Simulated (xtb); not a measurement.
# CH5F2PSi (SMILES FC[SiH](F)P) at GFN2-xTB

What is the vertical singlet–triplet gap of CH5F2PSi at GFN2-xTB? 

The calculation is run with xtb 6.7.1.

15 further runs of the same task are left out: 15 set aside as unsound or not needed.

## 1. The structure to begin with

CH5F2PSi has 10 atoms, charge 0, and is taken as a singlet. As SMILES, `FC[SiH](F)P`. Geometry: relaxed at GFN2-xTB. This is one conformer, not always the lowest.

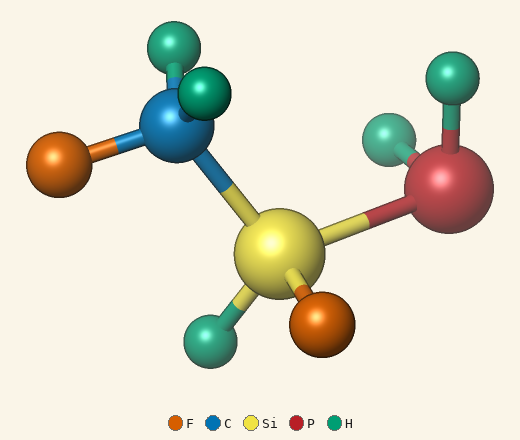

The structure, seen from a chosen angle (fluorine orange, carbon blue, silicon yellow, phosphorus red, hydrogen teal).

## 2. Energy and forces at GFN2-xTB

The input, xtb.inp:

```
$chrg 0
$spin 0
$end
```

The input, coord:

```
$coord angs
    -1.2738000    -2.0737500     0.4226600  F
    -0.2108100    -1.2068500     0.5476200  C
    -0.2873000     0.1668000    -0.8008700  Si
     0.4697000    -0.4555100    -2.0820600  F
     0.8365000     2.0277200    -0.2568900  P
     0.6959400    -1.8125700     0.4539100  H
    -0.2611200    -0.8091100     1.5653500  H
    -1.6567200     0.3841600    -1.2361900  H
     1.7154200     1.4019900     0.6176400  H
    -0.0278000     2.3771200     0.7688200  H
$end
```

Started as:

```sh
$ xtb coord --grad --gfn 2 --input xtb.inp | tee out.txt
```

Standard output:

```text
* xtb version 6.7.1
[...]
          :  # basis functions                  37          :
[...]
          :  # electrons                        32          :
[...]
          :  Hamiltonian                  GFN2-xTB          :
[...]
          :  net charge                          0          :
          :  unpaired electrons                  0          :
[...]
   *** convergence criteria satisfied after 13 iterations ***
[...]
         ::                     SUMMARY                     ::
         :::::::::::::::::::::::::::::::::::::::::::::::::::::
         :: total energy             -18.445238986570 Eh    ::
         :: gradient norm              0.000416597193 Eh/a0 ::
         :: HOMO-LUMO gap              4.701729714019 eV    ::
         ::.................................................::
         :: SCC energy               -18.543241651113 Eh    ::
         :: -> isotropic ES            0.040627351065 Eh    ::
         :: -> anisotropic ES         -0.000358424028 Eh    ::
         :: -> anisotropic XC         -0.002089414203 Eh    ::
         :: -> dispersion             -0.005876425587 Eh    ::
         :: repulsion energy           0.098002664543 Eh    ::
         :: add. restraining           0.000000000000 Eh    ::
         :: total charge              -0.000000000000 e     ::
         :::::::::::::::::::::::::::::::::::::::::::::::::::::
[...]
        16        2.0000           -0.4021588             -10.9433 (HOMO)
        17                         -0.2293734              -6.2416 (LUMO)
[...]
     #   Z          covCN         q      C6AA      α(0)
     1   9          0.789    -0.263    11.906     4.076
     2   6          3.501     0.007    22.054     6.967
     3  14          3.431     0.549   103.056    19.853
     4   9          0.705    -0.254    11.825     4.060
     5  15          2.882    -0.183   168.727    23.341
     6   1          0.924     0.055     2.259     2.350
     7   1          0.924     0.041     2.440     2.443
     8   1          0.921    -0.026     3.550     2.947
     9   1          0.977     0.045     2.381     2.411
    10   1          0.977     0.030     2.584     2.512
[...]
     #   Z sym  total        # sym  WBO       # sym  WBO       # sym  WBO
 ---------------------------------------------------------------------------
     1   9      0.996 --     2      0.950
     2   6      3.871 --     7      0.983     6      0.975     1      0.950
                             3      0.833
     3  14      3.845 --     4      1.122     5      0.959     8      0.867
                             2      0.833
     4   9      1.219 --     3      1.122
     5  15      3.052 --    10      0.975     9      0.967     3      0.959
     6   1      0.997 --     2      0.975
     7   1      0.998 --     2      0.983
     8   1      0.999 --     3      0.867
     9   1      0.998 --     5      0.967
    10   1      0.999 --     5      0.975
 ---------------------------------------------------------------------------
[...]
molecular dipole:
                 x           y           z       tot (Debye)
 q only:        0.094       0.688       0.380
   full:        0.145       0.507       0.829       2.497
molecular quadrupole (traceless):
[...]
          | TOTAL ENERGY              -18.445238986570 Eh   |
          | GRADIENT NORM               0.000416597193 Eh/α |
          | HOMO-LUMO GAP               4.701729714019 eV   |
           -------------------------------------------------
[...]
```

Standard error:

```text
normal termination of xtb
```

It took 0.034 s on 1 thread of Arm Neoverse N1, shared host.

## 3. The triplet, same level

The input, start.xyz:

```xyz
10

F     -1.273800    -2.073750     0.422660
C     -0.210810    -1.206850     0.547620
Si    -0.287300     0.166800    -0.800870
F      0.469700    -0.455510    -2.082060
P      0.836500     2.027720    -0.256890
H      0.695940    -1.812570     0.453910
H     -0.261120    -0.809110     1.565350
H     -1.656720     0.384160    -1.236190
H      1.715420     1.401990     0.617640
H     -0.027800     2.377120     0.768820
```

Started as:

```sh
$ xtb --chrg 0 --uhf 2 --grad -- start.xyz > run.log 2> xtb.err
```

Standard output (excerpt; [...] marks lines left out):

```text
* xtb version 6.7.1
[...]
          :  # basis functions                  37          :
[...]
          :  # electrons                        32          :
[...]
          :  Hamiltonian                  GFN2-xTB          :
[...]
          :  net charge                          0          :
          :  unpaired electrons                  2          :
[...]
   *** convergence criteria satisfied after 18 iterations ***
[...]
         ::                     SUMMARY                     ::
         :::::::::::::::::::::::::::::::::::::::::::::::::::::
         :: total energy             -18.268192820295 Eh    ::
         :: gradient norm              0.064482462024 Eh/a0 ::
         :: HOMO-LUMO gap              0.132931492729 eV    ::
         ::.................................................::
         :: SCC energy               -18.366195484838 Eh    ::
         :: -> isotropic ES            0.034012904519 Eh    ::
         :: -> anisotropic ES          0.000280680265 Eh    ::
         :: -> anisotropic XC         -0.005096551737 Eh    ::
         :: -> dispersion             -0.005796365266 Eh    ::
         :: repulsion energy           0.098002664543 Eh    ::
         :: add. restraining           0.000000000000 Eh    ::
         :: total charge              -0.000000000000 e     ::
         :::::::::::::::::::::::::::::::::::::::::::::::::::::
[...]
        17        0.9290           -0.2297767              -6.2525 (HOMO)
        18        0.0710           -0.2248916              -6.1196 (LUMO)
[...]
molecular dipole:
                 x           y           z       tot (Debye)
 q only:       -0.041       0.465       0.519
   full:        0.406       0.337       0.883       2.614
molecular quadrupole (traceless):
[...]
          | TOTAL ENERGY              -18.268192820295 Eh   |
          | GRADIENT NORM               0.064482462024 Eh/α |
          | HOMO-LUMO GAP               0.132931492729 eV   |
           -------------------------------------------------
[...]
```

Standard error:

```text
normal termination of xtb
```

Wall time 0.038 s (1 thread of Arm Neoverse N1, shared host).

## 4. Outcome

At GFN2-xTB:

| quantity | value |
| --- | --- |
| singlet: total energy | -18.44524 Eh |
| singlet: dipole moment | 2.50 D |
| singlet: HOMO energy | -10.94 eV |
| singlet: LUMO energy | -6.24 eV |
| singlet: HOMO–LUMO gap | 4.70 eV |
| singlet: dispersion energy | -15.43 kJ/mol |
| singlet: largest force on an atom | 0.010 eV/Å |
| singlet: mean polarisability (D4 model) | 71.0 bohr³ |
| triplet: total energy | -18.26819 Eh |
| triplet: dipole moment | 2.61 D |
| triplet: HOMO energy (partly filled) | -6.25 eV |
| triplet: LUMO energy | -6.12 eV |
| triplet: dispersion energy | -15.22 kJ/mol |
| triplet: largest force on an atom | 1.872 eV/Å |
| triplet: mean polarisability (D4 model) | 70.8 bohr³ |
| vertical energy of the triplet above the singlet | 4.818 eV |

What this shows: The method runs without spin polarisation, so open shells lack the exchange term that lowers high spin: such gaps come out too high and can have the wrong sign. At this shape the triplet lies 4.82 eV (465 kJ/mol) above the singlet. Mulliken charges (singlet) run from -0.26 on F1 to +0.55 on Si3.
